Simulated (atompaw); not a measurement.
# Pseudopotential generation for Sn: PAW (atompaw), PBE

Aim: build the potential from the settings below, then test how well it stands in for the atom: scattering, ghost states and the plane-wave cutoff that it needs.

Method: atompaw 4.2.0.5, PBE, scalar-relativistic.

## Step 1: The design

Typed settings, in words:

```
element                 : tin (Sn, Z = 50)
type                    : PAW
frozen core             : [Kr]
valence charge          : 14
reference configuration : 4d10 5s2 5p2
partial waves           : 5s (bound): rc 3.00 bohr; 5s channel at -0.15 Ry: rc 3.00 bohr; 5p (bound): rc 3.00 bohr; 5p channel at 2.55 Ry: rc 3.00 bohr; 4d (bound): rc 0.35 bohr; 4d channel at -1.45 Ry: rc 0.35 bohr
local potential         : bessel scheme, radius 2.40 bohr
core correction         : smooth core density matched at 2.05 bohr
augmentation charge     : sinc compensation charge, radius 2.80 bohr; PAW radius 3.00 bohr; waves and projectors: custom rrkj vanderbiltortho
```

An earlier all-electron run gives the scale for the radii.

All-electron outer shells of the reference configuration (PBE, scalar-relativistic, ld1.x):

| shell | level (eV) | outermost node (bohr) | outermost maximum (bohr) |
| --- | --- | --- | --- |
| 4s | -133.93 | 0.40 | 0.74 |
| 4p | -89.70 | 0.41 | 0.79 |
| 4d | -25.84 | 0.39 | 0.88 |
| 5s | -10.55 | 0.98 | 2.01 |
| 5p | -3.69 | 1.09 | 2.55 |

## Step 2: Generating the potential

Sn.input

```
Sn 50
GGA-PBE scalarrelativistic loggrid 1500 logderivrange -4 5 226
5 5 4 0 0 0
5 1 2
0 0 0
c
c
c
c
v
c
c
c
v
c
v
2
3.00 2.80 2.40 2.05
y
-0.15
n
y
2.55
n
y
-1.45
n
custom rrkj vanderbiltortho sinc
bessel
3.00
3.00
3.00
3.00
0.35
0.35
PWSCFOUT
UPFDX 0.0125d0 UPFXMIN -7.d0 UPFZMESH 50.d0
END
```

Started as:

```bash
$ atompaw < Sn.input > Sn.log
```

Output in the file Sn (summary file):

```text
 Completed calculations for Sn (AE)

 Exchange-correlation type: GGA, Perdew-Burke-Ernzerhof

 Radial integration grid is logarithmic 
 r0 =   1.7396511E-04 h =   8.6982553E-03   n =      1500 rmax =   8.0000000E+01

 Scalar relativistic calculation

 AEatom converged in  32 iterations
   nz     =  50.00
   delta  =       8.103634612370E-17

 All Electron Orbital energies:         
  n  l      occupancy      energy
  1  0      2.0000000E+00 -2.1325094E+03
  2  0      2.0000000E+00 -3.2193196E+02
  3  0      2.0000000E+00 -6.2124667E+01
  4  0      2.0000000E+00 -9.8437017E+00
  5  0      2.0000000E+00 -7.7535632E-01
  2  1      6.0000000E+00 -2.8899305E+02
  3  1      6.0000000E+00 -5.1361590E+01
  4  1      6.0000000E+00 -6.5928432E+00
  5  1      2.0000000E+00 -2.7152805E-01
  3  2      1.0000000E+01 -3.4795994E+01
  4  2      1.0000000E+01 -1.8991319E+00

 Total energy
   Total                    :   -12354.40467430889657

 ---
 Completed calculations for Sn (SC)

 Exchange-correlation type: GGA, Perdew-Burke-Ernzerhof

 Radial integration grid is logarithmic 
 r0 =   1.7396511E-04 h =   8.6982553E-03   n =      1500 rmax =   8.0000000E+01

 Scalar relativistic calculation

 SCatom converged in   3 iterations
   nz     =  50.00
   delta  =       1.798608829252E-17

 Valence Electron Orbital energies:         
  n  l      occupancy      energy
   5  0      2.0000000E+00 -7.7535632E-01
   5  1      2.0000000E+00 -2.7152805E-01
   4  2      1.0000000E+01 -1.8991319E+00

 Total energy
   Total                    :   -12354.40467430875469
   Valence                  :     -441.77615014159068

 PAW parameters: 
       lmax =            2
         rc =    3.0123750722310771     
        irc =         1123
   rc_shape =    2.8098711391894646     
    rc_vloc =    2.4026193453014173     
    rc_core =    2.0543893882413817     
   Vloc: truncated form - Vps(r)=A.sin(qr)/r for r<rc
   Projector type: RRKJ pseudization + Vanderbilt ortho.
   Sinc^2 compensation charge shape zeroed at   2.8099E+00

 Number of basis functions     6
 No.   n  nodes  l      Energy         Cp coeff         Occ
  1    5    4    0   -0.7753563E+00  0.6148206E+02  0.2000000E+01
  2  999    5    0   -0.1500000E+00  0.4421542E-01  0.0000000E+00
  3    5    3    1   -0.2715281E+00  0.1697712E+02  0.2000000E+01
  4  999    4    1    0.2550000E+01  0.1157488E+01  0.0000000E+00
  5    4    1    2   -0.1899132E+01 -0.2244042E+02  0.1000000E+02
  6  999    2    2   -0.1450000E+01 -0.4418580E+02  0.0000000E+00

 Eigenvalues of overlap operator (in the basis of projectors):
    1        4.20292458E-04
    2        3.42173912E-01
    3        1.27627995E+00
    4        3.36308552E+00
    5        1.37336230E+01
    6        9.86797107E+02

 Orbital leakage outside PAW augmentation regions
   orb  is_core?  %out_of_sphere
   1 0    T           0.00
   2 0    T           0.00
   3 0    T           0.00
   4 0    T           0.00
   5 0    F          21.27
   2 1    T          -0.00
   3 1    T           0.00
   4 1    T           0.00
   5 1    F          50.35
   3 2    T           0.00
   4 2    F           0.31

 Summary of PAW energies
   Total valence energy     :   -441.77615402786012
   Smooth energy            :    161.57967385673018
   One center               :   -603.35582788459033
   Smooth kinetic           :    184.99407657144477
   Vloc energy              :     -6.39879720831989
   Smooth exch-corr         :    -19.12197911446562
   One-center xc            :   -310.40290789665568
```

It took 2.8 s on 1 thread of Intel Xeon 6975P-C, shared host.

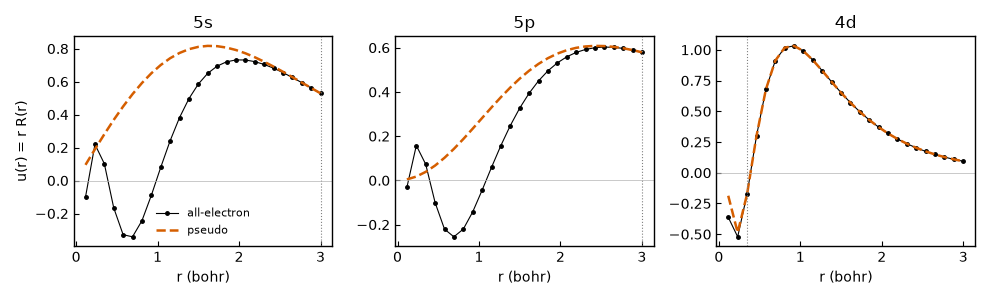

All-electron and pseudo partial waves (5s, 5p, 4d), with the matching radii dotted. The curves join 26 sampled radii, too few to resolve the innermost nodes.

## Step 3: Logarithmic derivatives

Taken from the files of the generation run. The phase is arctan(r·u′/u) with u = r·R, unwrapped, with energies in Ry. A pole is an energy at which the radial function vanishes at the test radius. The pseudo phase is shifted by a multiple of π to meet the all-electron one at the reference energy. Levels narrower than the energy grid can be missing from the poles. The last column is the largest difference on the grid between −1 and +1 Ry.

| channel | radius (bohr) | reference (Ry) | poles AE | poles PS | window around the reference with phases within 0.05 rad (Ry) | largest difference near zero (rad) |
| --- | --- | --- | --- | --- | --- | --- |
| s | 3.01 | -0.78 | -0.10 | -0.10, 3.21 | below 1.5 | 0.003 |
| p | 3.01 | -0.27 | 0.91 | 0.90 | below 3.4 | 0.002 |
| d | 3.01 | -1.90 | -1.87, 2.72 | -1.87, 2.77 | below 4.6 | 0.012 |

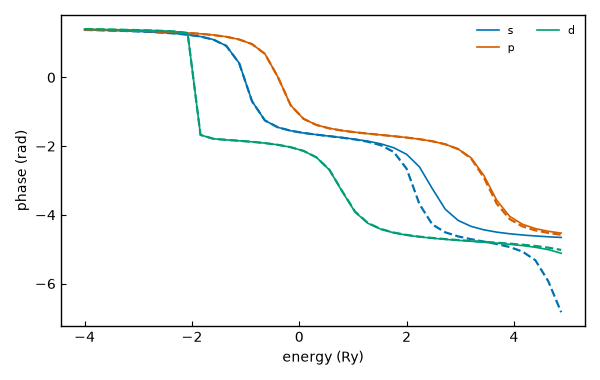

Phases by channel: all-electron solid, pseudo dashed.

## Step 4: Cutoff and ghost test in a Bessel basis

This step uses the generator's waves and projectors in a separate script. Basis: spherical Bessel functions vanishing at 20 bohr, q² up to the cutoff; potential fixed at the reference.

Even at 400 Ry an occupied level stays 666 mRy from its reference, so no cutoffs are read. The ghost test is not conclusive.

## Step 5: Outcome

| quantity | value |
| --- | --- |
| cutoffs | not determined |
| bound ghosts | not determined |
| largest phase difference near zero energy, channels read | 0.012 rad |
| lowest eigenvalue of the overlap (Bessel basis) | 0.366 (s) |
| share of valence orbitals outside the PAW sphere | 5s 21 %, 5p 50 %, 4d 0 % |
| UPF file | written |

**Reading.** Even at 400 Ry an occupied level stays 666 mRy from its reference, so no cutoffs are read. Ghosts could not be judged. Near zero energy the phases of the channels with partial waves agree within 0.012 rad. These are tests on the free atom; a crystal test is still owed.
